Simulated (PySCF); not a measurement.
# MgNH2Cl (SMILES [NH2][Mg][Cl]): revPBE/def2-SVPD

What is the vertical ionisation energy of MgNH2Cl at revPBE/def2-SVPD? Input form: a Python script.

The calculation is run with PySCF 2.14.0.

1 further run of the same task is left out (set aside as unsound or not needed).

## Step 1: Starting point

MgNH2Cl has 5 atoms, charge 0, and is taken as a singlet. SMILES: `[NH2][Mg][Cl]`. The shape is that of a PBE0-D4/def2-TZVP optimisation.

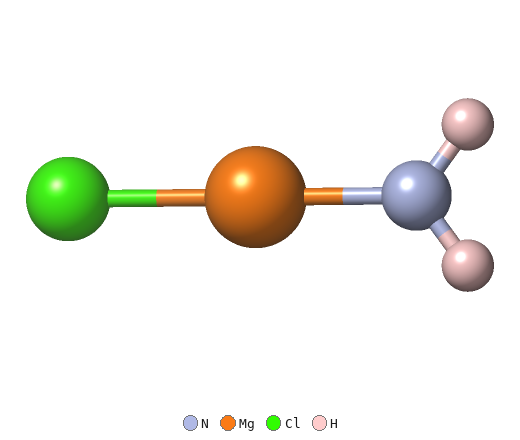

The structure, seen from a chosen angle (nitrogen light blue, magnesium orange, chlorine green, hydrogen pink).

## Step 2: The energy at revPBE/def2-SVPD

The input, job.py:

```python
from pyscf import gto, dft

mol = gto.M(
    atom=[
    ('N', (-0.617700, 0.544600, -0.444600)),
    ('Mg', (0.624500, -0.561800, 0.418000)),
    ('Cl', (2.072300, -1.850800, 1.423300)),
    ('H', (-0.787700, 1.519100, -0.248100)),
    ('H', (-1.241500, 0.275300, -1.190000)),
],
    verbose=3,
    basis='def2-svpd',
    max_memory=1860,
    charge=0,
)

mf = dft.RKS(mol)
mf.xc = 'revpbe'
mf.conv_tol = 1e-10
mf.grids.level = 5
mf.kernel()
if not mf.converged:
    mf = mf.newton().run(mf.mo_coeff, mf.mo_occ)

e_final = mf.e_tot
print('E(%s) = %.9f' % ('REVPBE', e_final))
```

On the command line:

```sh
$ OMP_NUM_THREADS=1 python job.py
```

The log of the run:

```text
converged SCF energy = -715.937932105492
E(REVPBE) = -715.937932105
```

Run time: 9.9 s. Hardware: 1 thread of Arm Neoverse V2, shared host; peak memory 0.41 GiB.

## Step 3: The doublet cation at the same level

The input, mol.xyz:

```xyz
5

N     -0.617700     0.544600    -0.444600
Mg     0.624500    -0.561800     0.418000
Cl     2.072300    -1.850800     1.423300
H     -0.787700     1.519100    -0.248100
H     -1.241500     0.275300    -1.190000
```

The input, job.py:

```python
from pyscf import gto, dft

system = gto.M(
    atom='mol.xyz',
    basis='def2-svpd',
    spin=1,
    charge=1,
    max_memory=1860,
    verbose=3,
)

mf = dft.UKS(system, xc='revpbe')
mf.conv_tol = 1e-10
mf.grids.level = 5
mf.kernel()
if not mf.converged:
    mf = mf.newton().run(mf.mo_coeff, mf.mo_occ)

e_final = mf.e_tot
print(f'total energy: {e_final:.8f} hartree')
```

On the command line:

```sh
$ OMP_NUM_THREADS=1 python job.py
```

The log of the run:

```text
WARN: HOMO -0.305397832124381 >= LUMO -0.305397832124383

WARN: HOMO -0.333950191250182 >= LUMO -0.33347515882366

converged SCF energy = -715.608426592912  <S^2> = 0.75372851  2S+1 = 2.003725
total energy: -715.60842659 hartree
```

It took 30 s on 1 thread of Arm Neoverse V2, shared host; peak memory 0.42 GiB.

## Step 4: What came out

At revPBE/def2-SVPD:

```
                                          quantity          value
                     singlet MgNH2Cl: total energy  -715.93793 Eh
                    singlet MgNH2Cl: dipole moment         2.30 D
                      singlet MgNH2Cl: HOMO energy       -5.32 eV
                      singlet MgNH2Cl: LUMO energy       -1.87 eV
                    singlet MgNH2Cl: HOMO–LUMO gap        3.45 eV
                      doublet cation: total energy  -715.60843 Eh
doublet cation: HOMO energy (highest over α and β)      -12.38 eV
 doublet cation: LUMO energy (lowest over α and β)      -12.25 eV
                              doublet cation: ⟨S²⟩          0.754
vertical ionisation energy (to the doublet cation)       8.966 eV
```

**Reading.** The vertical ionisation energy comes to 8.97 eV (207 kcal/mol). The negative HOMO energy of the first species, 5.32 eV, lies 3.65 eV below that difference. Mulliken charges (singlet MgNH2Cl) run from -0.64 on Cl3 to +1.26 on Mg2; in a basis this large or diffuse they mean little. Mulliken charges (doublet cation) run from -0.36 on Cl3 to +1.52 on Mg2; in a basis this large or diffuse they mean little.
